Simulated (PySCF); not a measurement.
**C₅H₁₂N₂: a tour of settings**

Aim: see how C₅H₁₂N₂ (`CCNN=C(C)C`) answers to the choice of functional, basis, grid and SCF options.

The runs use PySCF 2.14.0, with density-fitted response routines of our own; the level of theory stands in each step. All values are computed, except where a source is named. Atoms count from 0, in the outputs and in this text.

## 1. Starting geometry

19 atoms, charge 0, multiplicity 1; geometry from: GFN2-xTB.

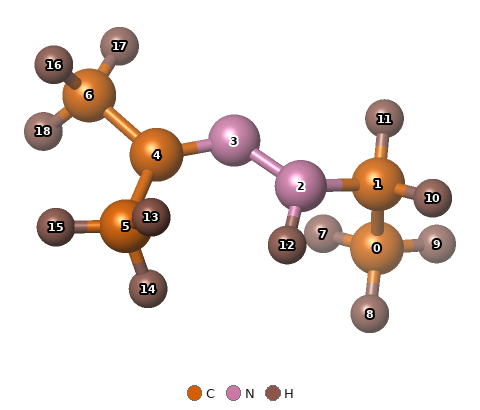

As it starts; carbon orange, nitrogen pink, hydrogen brown, atoms numbered.

## 2. NMR shieldings: PBE0/pcSseg-1

Job settings and geometry (Å):

```
{"job": {"kind": "nmr", "xc": "PBE0", "basis": "pcSseg-1"}, "charge": 0, "multiplicity": 1}
C      2.687692     0.491941    -0.552144
C      2.075887    -0.816927    -0.049372
N      0.662687    -0.935734    -0.323428
N     -0.138494    -0.294521     0.552030
C     -1.327238     0.047375     0.270128
C     -1.992715    -0.120053    -1.075106
C     -2.145650     0.661000     1.362613
H      2.195467     1.337263    -0.076685
H      2.566727     0.579858    -1.630799
H      3.748582     0.527021    -0.319582
H      2.578305    -1.668921    -0.517599
H      2.190264    -0.888535     1.033443
H      0.424679    -0.862849    -1.312122
H     -2.091722    -1.177530    -1.322831
H     -1.401107     0.355104    -1.860657
H     -2.980519     0.330459    -1.068439
H     -3.047334     0.073473     1.533274
H     -1.566036     0.700321     2.279666
H     -2.449281     1.670504     1.085313
```

Level: GIAO PBE0/pcSseg-1 NMR shielding, non-relativistic, gas phase.

Run with:

```sh
$ OMP_NUM_THREADS=1 python probes_run.py task.json out
```

This one command runs all jobs of the session in turn.

Output:

```text
coarse grid: 15000 points
cycle   1  E = -306.7275371965  dE =  7.293e-01  |g| = 4.346e-01  |ddm| = 3.724e+00
cycle   2  E = -306.7303424776  dE = -2.805e-03  |g| = 4.359e-01  |ddm| = 9.017e-01
cycle   3  E = -306.7774642997  dE = -4.712e-02  |g| = 6.315e-02  |ddm| = 4.450e-01
cycle   4  E = -306.7778790364  dE = -4.147e-04  |g| = 4.211e-02  |ddm| = 6.816e-02
cycle   5  E = -306.7782487822  dE = -3.697e-04  |g| = 9.029e-03  |ddm| = 4.137e-02
cycle   6  E = -306.7782641775  dE = -1.540e-05  |g| = 4.004e-03  |ddm| = 1.031e-02
cycle   7  E = -306.7782674300  dE = -3.252e-06  |g| = 5.886e-04  |ddm| = 3.497e-03
final grid: 142488 points
cycle   8  E = -306.8176823426  dE = -4.551e-05  |g| = 9.160e-03  |ddm| = 3.008e-02
cycle   9  E = -306.8176776350  dE =  4.708e-06  |g| = 1.029e-02  |ddm| = 1.757e-02
cycle  10  E = -306.8177030425  dE = -2.541e-05  |g| = 1.755e-03  |ddm| = 9.805e-03
cycle  11  E = -306.8177037457  dE = -7.032e-07  |g| = 2.881e-04  |ddm| = 1.629e-03
cycle  12  E = -306.8177037632  dE = -1.751e-08  |g| = 5.547e-05  |ddm| = 2.436e-04
cycle  13  E = -306.8177037638  dE = -6.163e-10  |g| = 2.126e-05  |ddm| = 6.768e-05
converged SCF energy = -306.8177037638

GIAO shielding tensors (ppm)
atom      isotropic    diamagn.    paramagn.     s11        s22        s33       span
  0 C      167.395     248.753     -81.358    148.364    167.475    186.346     37.982
  1 C      136.778     244.431    -107.653    116.020    125.028    169.287     53.267
  2 N      125.446     325.355    -199.909     65.489    138.506    172.342    106.853
  3 N     -104.177     330.166    -434.343   -362.045   -102.209    151.722    513.767
  4 C       52.006     257.204    -205.198    -38.188     62.433    131.774    169.962
  5 C      172.223     251.866     -79.643    156.882    172.134    187.653     30.772
  6 C      157.141     249.412     -92.271    133.670    149.333    188.421     54.751
  7 H       30.339      31.639      -1.300     26.404     29.827     34.787      8.383
  8 H       31.090      30.681       0.409     27.694     29.355     36.220      8.526
  9 H       30.811      28.054       2.757     26.567     27.777     38.090     11.523
 10 H       28.410      29.487      -1.077     23.212     28.135     33.883     10.671
 11 H       28.169      30.522      -2.353     24.126     27.762     32.618      8.492
 12 H       27.666      37.370      -9.704     21.400     29.786     31.811     10.410
 13 H       30.167      30.687      -0.520     26.292     27.950     36.259      9.968
 14 H       30.105      32.544      -2.440     25.844     29.182     35.288      9.444
 15 H       30.016      30.138      -0.122     25.707     29.674     34.666      8.959
 16 H       29.732      29.105       0.627     26.366     28.071     34.760      8.394
 17 H       29.735      30.590      -0.855     25.848     28.603     34.754      8.906
 18 H       29.719      30.135      -0.416     26.633     27.963     34.560      7.927
```

It took 26 s on 1 thread of AMD EPYC 7R13, shared host; peak memory 0.81 GiB.

The references, computed at this level on geometries of the same kind, shield at (ppm): 1H TMS 31.72, 13C TMS 186.9, 15N NH3 267.7. Their shielding less the atom's gives the shift. The references are single molecules in the gas phase, so shifts against H2O, NH3, PH3, H3PO4 or CFCl3 are not on the usual liquid scales and can be off by tens of ppm. Atoms listed in one row are averaged.

```tsv
atoms	environment	σ (ppm)	δ (ppm)	δ scaled to CDCl3
C4	C=N carbon	52.0	134.9	129.8
C1	sp3 CH2 bonded to N	136.8	50.1	47.0
C6	methyl carbon	157.1	29.8	27.2
C0	methyl carbon	167.4	19.5	17.1
C5	methyl carbon	172.2	14.7	12.4
H12	hydrogen on a nitrogen bonded to C, N	27.67	4.05	–
H10, H11	hydrogen on an sp3 CH2 bonded to N	28.29	3.43	3.34
H16, H17, H18	hydrogen on a methyl carbon	29.73	1.99	1.98
H13, H14, H15	hydrogen on a methyl carbon	30.10	1.62	1.63
H7, H8, H9	hydrogen on a methyl carbon	30.75	0.97	1.02
N3	imine nitrogen	-104.2	371.9	–
N2	nitrogen bonded to C, N, H	125.4	142.3	–
```

The scaled column applies a straight-line fit of computed shieldings to shifts measured in CDCl3 (root-mean-square error 0.16 ppm for H, 1.9 ppm for C).

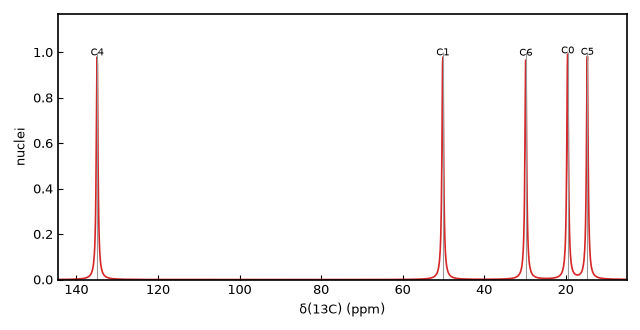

13C lines at the computed shifts, without couplings. Lines are broadened to a width of 0.48 ppm (Lorentzian).

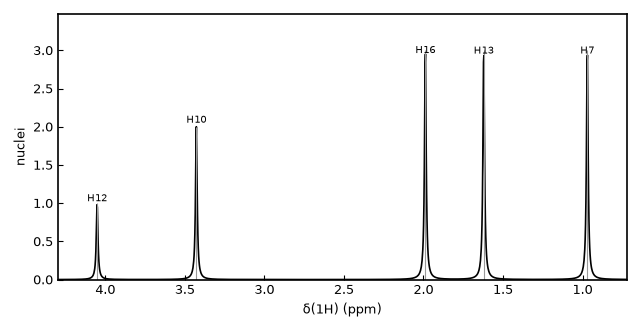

1H lines at the computed shifts, without couplings. Lines are broadened to a width of 0.01 ppm (Lorentzian).

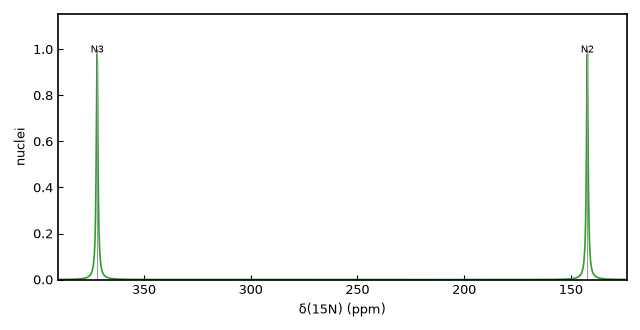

15N lines at the computed shifts, without couplings. Lines are broadened to a width of 0.92 ppm (Lorentzian).

The run also stored atomic charges by several schemes (e):

```tsv
atoms	Mulliken	IAO	Hirshfeld	ESP fit
C0	-0.29	-0.44	-0.13	-0.33
C1	-0.04	-0.14	-0.03	0.28
N2	-0.33	-0.26	-0.09	-0.48
N3	-0.24	-0.20	-0.11	-0.43
C4	-0.12	0.11	0.05	0.67
C5	-0.25	-0.46	-0.12	-0.67
C6	-0.20	-0.43	-0.13	-0.62
```

IAO charges:

C0 -0.44; C1 -0.14; N2 -0.26; N3 -0.20; C4 0.11; C5 -0.46; C6 -0.43; H7 0.15; H8 0.13; H9 0.14; H10 0.14; H11 0.16; H12 0.22; H13 0.15; H14 0.14; H15 0.15; H16 0.14; H17 0.16; H18 0.14

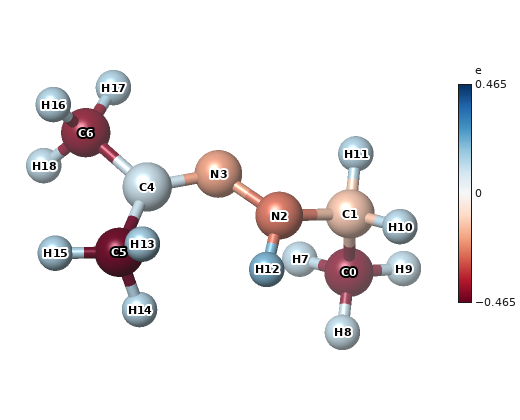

IAO charges, as colours on the atoms.

Mayer bond orders: C0–C1 1.05, C1–N2 0.96, N2–N3 1.06, N3–C4 1.86, C4–C5 1.01, C4–C6 1.05.

Orbitals, density, ELF and potential are computed afterwards from the orbital file.

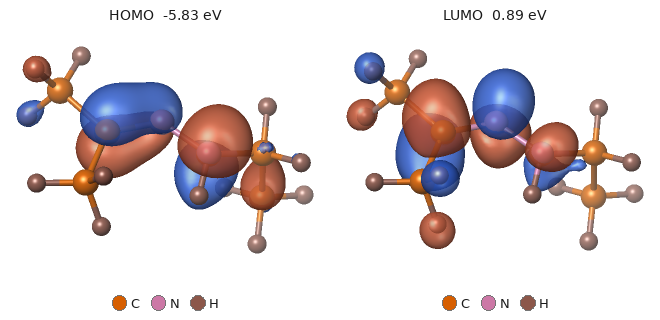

PBE0/pcSseg-1 orbitals near the gap, drawn at the value that encloses 70 % of each; the two colours are the two signs.

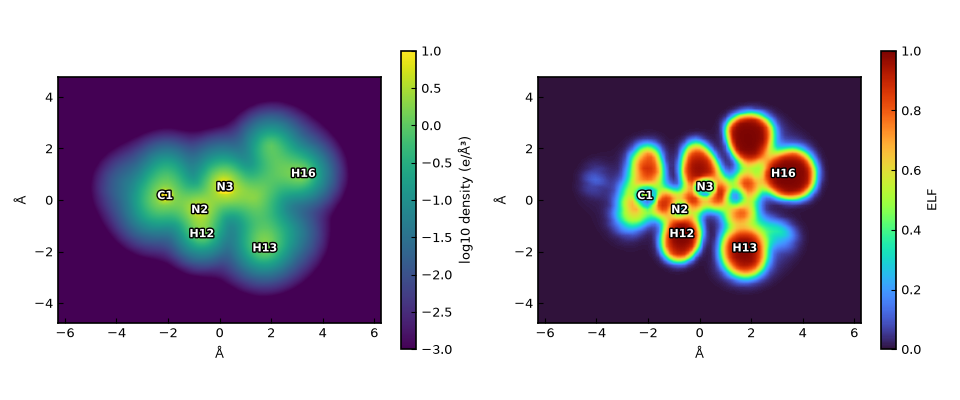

Density (left) and ELF (right) in a plane through or near 6 of the atoms.

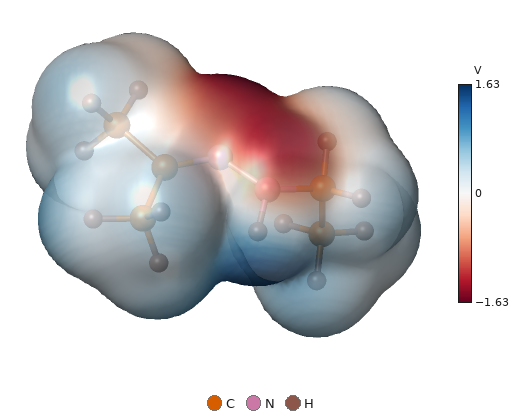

Electrostatic potential on the surface of density 0.002 e/bohr³; red is low, blue high. It runs from -1.63 V near N3 to 1.33 V near H12.

## 3. Ultraviolet spectrum: PBE0/def2-SVPD

Same as in step 2 but for these lines:

```diff
@@ -1,2 +1,2 @@
-{"job": {"kind": "nmr", "xc": "PBE0", "basis": "pcSseg-1"}, "charge": 0, "multiplicity": 1}
+{"job": {"kind": "uv", "xc": "PBE0", "basis": "def2-SVPD", "nstates": 6, "ntriplets": 2}, "charge": 0, "multiplicity": 1}
 C      2.687692     0.491941    -0.552144
```

Level: TDDFT PBE0/def2-SVPD, vertical, gas phase, core orbitals frozen in the response.

Output:

```text
coarse grid: 15000 points
cycle   1  E = -306.5678040827  dE =  6.616e-01  |g| = 4.139e-01  |ddm| = 6.540e+00
cycle   2  E = -306.5700762423  dE = -2.272e-03  |g| = 4.196e-01  |ddm| = 1.857e+00
cycle   3  E = -306.6150066132  dE = -4.493e-02  |g| = 6.298e-02  |ddm| = 8.562e-01
cycle   4  E = -306.6154476691  dE = -4.411e-04  |g| = 4.229e-02  |ddm| = 1.509e-01
cycle   5  E = -306.6158279708  dE = -3.803e-04  |g| = 9.583e-03  |ddm| = 7.879e-02
cycle   6  E = -306.6158466028  dE = -1.863e-05  |g| = 3.918e-03  |ddm| = 3.076e-02
cycle   7  E = -306.6158498677  dE = -3.265e-06  |g| = 6.031e-04  |ddm| = 7.380e-03
final grid: 142488 points
cycle   8  E = -306.6543487168  dE = -5.122e-05  |g| = 8.886e-03  |ddm| = 1.728e-01
cycle   9  E = -306.6543432752  dE =  5.442e-06  |g| = 1.013e-02  |ddm| = 4.259e-02
cycle  10  E = -306.6543686510  dE = -2.538e-05  |g| = 1.921e-03  |ddm| = 2.312e-02
cycle  11  E = -306.6543695153  dE = -8.643e-07  |g| = 2.706e-04  |ddm| = 3.369e-03
cycle  12  E = -306.6543695316  dE = -1.631e-08  |g| = 5.726e-05  |ddm| = 6.897e-04
cycle  13  E = -306.6543695324  dE = -7.718e-10  |g| = 1.709e-05  |ddm| = 1.841e-04
converged SCF energy = -306.6543695324

Static polarisability (au): isotropic 83.127, principal 65.567 74.999 108.815

Singlet excitations
state   eV       nm        f      main configurations
  1   5.3506    231.7   0.01274   H->L 0.97
  2   6.0482    205.0   0.35197   H->L+1 0.83, H->L+2 0.12
  3   6.1211    202.6   0.03164   H->L+2 0.69, H->L+1 0.11, H->L+3 0.09
  4   6.1782    200.7   0.00554   H-1->L+1 0.92
  5   6.3127    196.4   0.00304   H->L+3 0.86, H->L+2 0.10
  6   6.6934    185.2   0.00908   H->L+4 0.95

Triplet excitations (Tamm-Dancoff, eV): 3.8892 5.2247
```

Run time: 37 s. Hardware: 1 thread of AMD EPYC 7R13, shared host; peak memory 0.97 GiB.

The orbitals next to the gap, with their largest atomic shares:

```tsv
orbital	eV	atoms
HOMO−3	-9.75	C1 25 %, C0 24 %, H11 13 %
HOMO−2	-9.47	N3 25 %, C1 16 %, N2 13 %
HOMO−1	-7.33	N3 57 %, N2 11 %, C4 10 %
HOMO	-5.87	N2 38 %, C4 19 %, N3 16 %
LUMO	0.61	C5 19 %, H14 11 %, H12 9 %
LUMO+1	0.77	N3 32 %, C4 29 %, N2 10 %
LUMO+2	1.23	C0 16 %, C6 11 %, C1 10 %
```

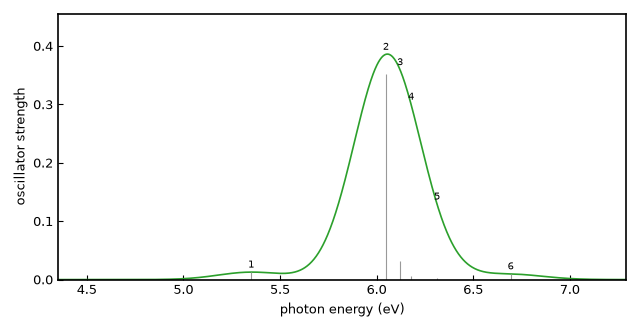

Absorption spectrum from the 6 singlet states computed; above the last one it falls off for lack of states. Lines are broadened to a width of 0.40 eV (Gaussian).

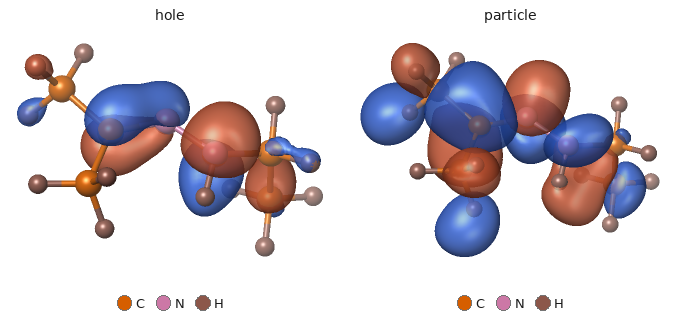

Leading natural transition orbitals of singlet state 2: the electron leaves the hole (left) for the particle orbital (right).

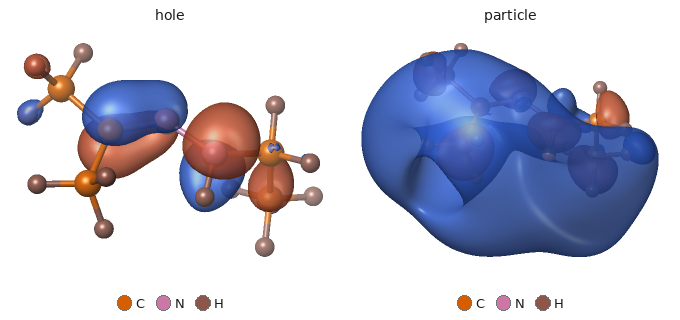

Leading natural transition orbitals of singlet state 1: the electron leaves the hole (left) for the particle orbital (right).

Ground-state properties from the same run:

```tsv
property	computed
dipole moment (D)	1.80
polarisability (Å³)	12.32
HOMO–LUMO gap (eV)	6.48
−ε(HOMO) (eV)	5.87
```

## 4. Ultraviolet spectrum: B97-D/6-311G**

Job settings and geometry (Å):

```
{"job": {"kind": "uv", "xc": "B97-D", "basis": "6-311G**", "nstates": 1, "ntriplets": 2, "tda": false, "scf": {"max_cycle": 73}}, "charge": 0, "multiplicity": 1}
C      1.421789     0.260237    -0.292084
C      1.098144    -0.432154    -0.026118
N      0.350561    -0.495003    -0.171093
N     -0.073263    -0.155802     0.292024
C     -0.702109     0.025061     0.142898
C     -1.054146    -0.063508    -0.568731
C     -1.135049     0.349669     0.720822
H      1.161402     0.707412    -0.040566
H      1.357799     0.306745    -0.862693
H      1.983000     0.278794    -0.169059
H      1.363923    -0.882859    -0.273810
H      1.158650    -0.470035     0.546691
H      0.224655    -0.456447    -0.694113
H     -1.106521    -0.622913    -0.699778
H     -0.741186     0.187850    -0.984288
H     -1.576695     0.174813    -0.565204
H     -1.612040     0.038867     0.811102
H     -0.828433     0.370470     1.205943
H     -1.295670     0.883697     0.574131
```

Method: TDDFT B97-D/6-311G**, vertical, gas phase, core orbitals frozen in the response.

Output:

```text
final grid: 142488 points
cycle   1  E = -287.1549978054  dE =  2.769e+01  |g| = 4.772e+00  |ddm| = 1.774e+01
cycle   2  E = -255.8054507883  dE =  3.135e+01  |g| = 1.243e+01  |ddm| = 1.241e+03
cycle   3  E = -290.3101467719  dE = -3.450e+01  |g| = 1.264e+00  |ddm| = 1.242e+03
cycle   4  E = -289.4453540581  dE =  8.648e-01  |g| = 2.295e+00  |ddm| = 1.660e+02
cycle   5  E = -290.5740129845  dE = -1.129e+00  |g| = 4.045e-01  |ddm| = 1.653e+02
cycle   6  E = -290.5987819867  dE = -2.477e-02  |g| = 1.523e-01  |ddm| = 8.826e+00
cycle   7  E = -290.6025430550  dE = -3.761e-03  |g| = 4.339e-02  |ddm| = 2.947e+00
cycle   8  E = -290.6027895231  dE = -2.465e-04  |g| = 2.183e-02  |ddm| = 6.928e-01
cycle   9  E = -290.6028602594  dE = -7.074e-05  |g| = 3.482e-03  |ddm| = 2.369e-01
cycle  10  E = -290.6028618152  dE = -1.556e-06  |g| = 1.007e-03  |ddm| = 1.129e-01
cycle  11  E = -290.6028619684  dE = -1.532e-07  |g| = 2.939e-04  |ddm| = 2.597e-02
cycle  12  E = -290.6028619820  dE = -1.359e-08  |g| = 1.270e-04  |ddm| = 1.565e-02
cycle  13  E = -290.6028619853  dE = -3.334e-09  |g| = 2.195e-05  |ddm| = 3.811e-03
cycle  14  E = -290.6028619854  dE = -5.070e-11  |g| = 1.397e-05  |ddm| = 4.682e-04
converged SCF energy = -290.6028619854

Static polarisability (au): isotropic 86.893, principal 64.030 90.781 105.869

Singlet excitations
state   eV       nm        f      main configurations
  1   1.5397    805.2   0.02790   H->L 0.98

Triplet excitations (Tamm-Dancoff, eV): 1.7489 2.5901
```

It took 41 s on 1 thread of AMD EPYC 7R13, shared host; peak memory 0.69 GiB.

The run ended normally, but its values are not to be used for the molecule: all coordinates were scaled by 0.529, as when Å and bohr are mixed up. Its HOMO lies at -1.03 eV, against -5.87 eV in step 3 (PBE0/def2-SVPD), a different level, so the two don't compare directly.

(Part 1 of 2 ends here.)
